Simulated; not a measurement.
Input

```
crystal:
  periodic: [false, false, false]
  atoms:
    - symbol: C
      position_ang: [-0.439052, -0.493043, -0.152913]
    - symbol: C
      position_ang: [-0.237841, -0.606690, 1.324003]
    - symbol: C
      position_ang: [0.420768, -0.843721, -1.128820]
    - symbol: Ga
      position_ang: [-0.333254, -0.486308, -2.968431]
    - symbol: H
      position_ang: [-1.016289, -1.241599, 1.780440]
    - symbol: H
      position_ang: [-1.421035, -0.066618, -0.435731]
    - symbol: H
      position_ang: [1.389356, -1.264954, -0.818443]
    - symbol: H
      position_ang: [-0.319846, 0.380291, 1.810384]
    - symbol: H
      position_ang: [0.746204, -1.033697, 1.566082]
basis:
  gaussian: {orbitals: def2-TZVPD}
total_charge: 0
hamiltonian: {xc: {name: PBE0}}
output: {forces: true, orbitals: {seedname: orbitals}}
```

Launched as:

```sh
dft run input.yaml --threads 2 --pin off --max-ram 4350MiB --events-out events.jsonl --progress --plain --runs-dir runs
```

Geometry: PBE0-D3(BJ)/def2-SVP.

Computed with isolated molecule in a Gaussian basis; Kohn-Sham density functional theory, functional PBE0.

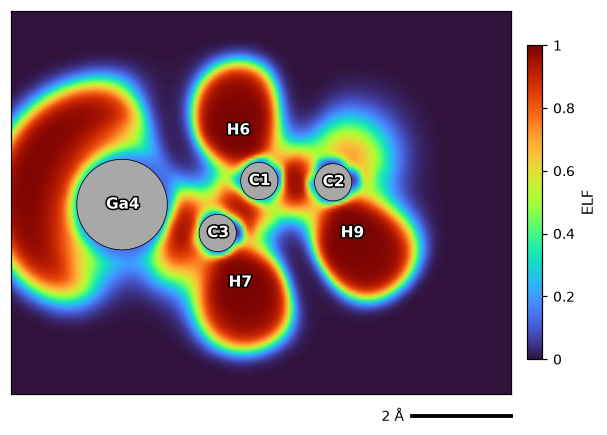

C3H5Ga. Electron localisation function on the plane of atoms C1, C2 and H9. Grey discs cover the atomic cores.

**What do the fields say about this system?**

Atoms in the plane: C, Ga and H. C–C (1.35 Å): the ELF peaks at about 0.90 between the atoms (localised, covalent bonding). C–Ga (2.02 Å): the ELF peaks at about 0.95 in the valence shell of C, 0.7 Å from its nucleus, and is about 0.55 at the midpoint. C–H (1.10 Å): the ELF climbs to about 1 towards the hydrogen, as it does in any bond to H (a covalent bond by its length). C–C (1.49 Å): the ELF peaks at about 0.95 between the atoms; localised, covalent bonding.

The run behind this (9 atoms in its input) needed 6.3 s of wall time on 2 threads of Intel Xeon at 2.7 GHz. The host was shared, so the time is rough. The program was a development build.
